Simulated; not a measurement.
# CaHg2S3: what the fields show

Input

```
crystal:
  lattice:
    - [3.29413459, -5.50902101, 0.0]
    - [3.29413459, 5.50902101, 0.0]
    - [0.0, 0.0, 5.15081069]
  atoms:
    - { symbol: Ca, position: [0.5, 0.5, 0.0] }
    - { symbol: Hg, position: [0.0, 0.5, 0.5] }
    - { symbol: Hg, position: [0.5, 0.0, 0.5] }
    - { symbol: S, position: [0.16106691, 0.83893309, 0.0] }
    - { symbol: S, position: [0.83893309, 0.16106691, 0.0] }
    - { symbol: S, position: [0.0, 0.0, 0.5] }
kpoints:
  mp_grid: { grid: [4, 4, 4] }
hamiltonian:
  xc: pbesol
scf:
  occupations: { method: fermi_dirac, width: 0.03 }
relax:
  f_tol: 0.01
  cell: {}
  max_steps: 120
output:
  write_density: true
  write_potential: true
  elf: true
  volumetric_format: npy
```

Launched as:

```sh
dft run input.yaml --threads 2 --pin off --max-ram 2211MiB --backend cpu --events-out ev --progress --plain --runs-dir out
```

Below, planes, directions and counts refer to the conventional cell (a = 5.20 Å, b = 11.51 Å, c = 4.84 Å, α = 90.00°, β = 90.00°, γ = 90.00°).

The fields are those of the relaxed geometry.

Space group Cmmm; a cell that goes back to a database of computed crystals (as listed there, or changed since), not necessarily the ambient phase; started from the CeAl2Cu3-65 prototype, which need not be the ambient phase.

These are results of DFT, PBEsol, plane waves, PAW, not measurements.

Core electrons are frozen (PAW), and the valence fields are smoothed inside the atomic spheres.

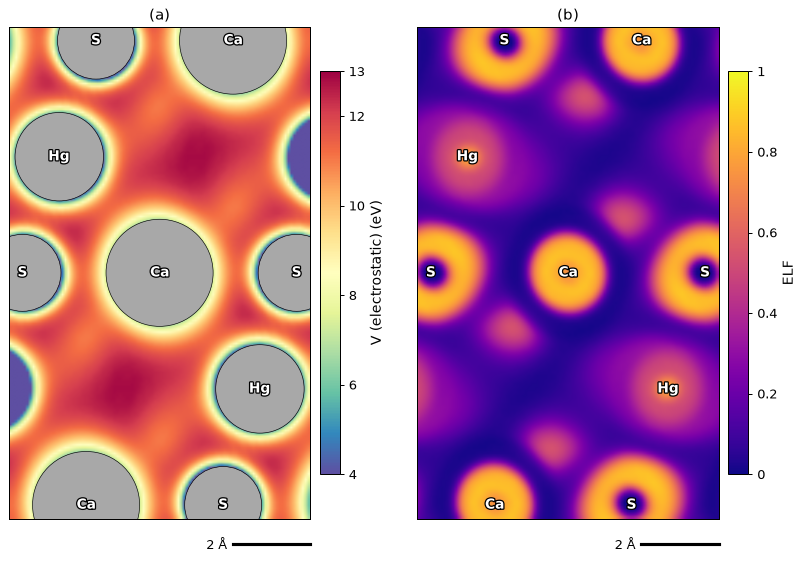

Figure 1. (a) electrostatic potential energy of an electron; (b) electron localisation function on the (111) plane of the conventional cell. Grey discs cover the atomic cores in the potential map.

Read the bonding off the picture.

- The plane passes through Ca, Hg and S nuclei.
- The features right at Ca and Hg lie inside the PAW spheres, where the map follows smoothed inner orbitals and isn't to be read closely.
- Outside the cores the potential energy rises away from the atoms and is highest about 2.1 Å from the nearest atoms; its zero is arbitrary.

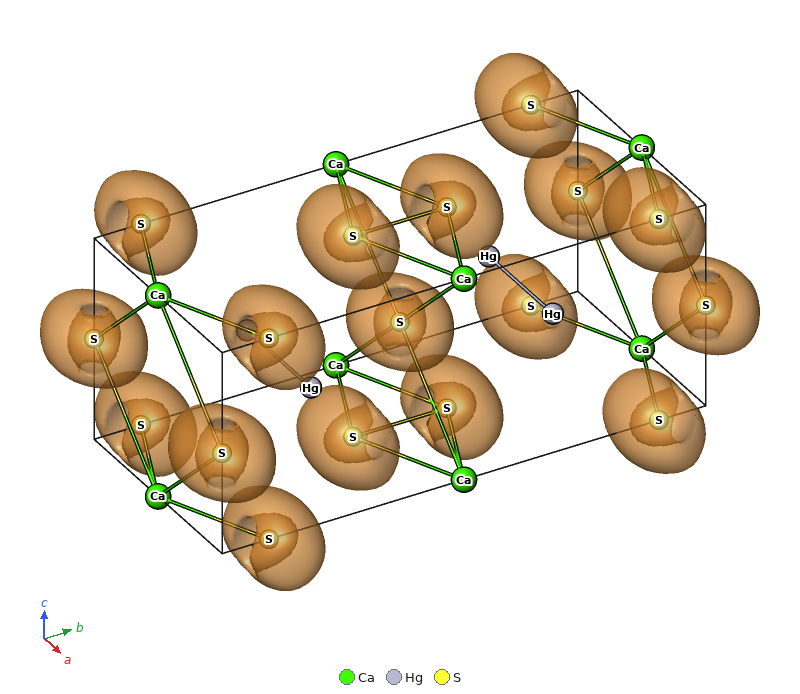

Figure 2. Isosurface of the electron localisation function at 0.75 (orange), seen at an oblique angle. Only the valence region is drawn (cores and ρ < 0.01 e/Å³ removed). Sticks mark near contacts.

Identify the bonds, lone pairs and shells in this picture.

At this value the surface marks out six regions wrapped around S (the valence shell of each), counted in one cell of 12 atoms. Regions shared between cells count once.


S–S (2.23 Å): the ELF peaks at about 0.75 between the atoms. Hg–Hg (2.60 Å): the ELF is about 0.30 at the midpoint: no shared electron pair shows on this line.

Time and hardware: a run of the PBEsol relaxation behind this (6 atoms in its input) needed 2.5 min of wall time on 2 threads of Arm Neoverse N1, with a peak memory of 0.52 GiB. The host was shared with other jobs. The program was a development build.
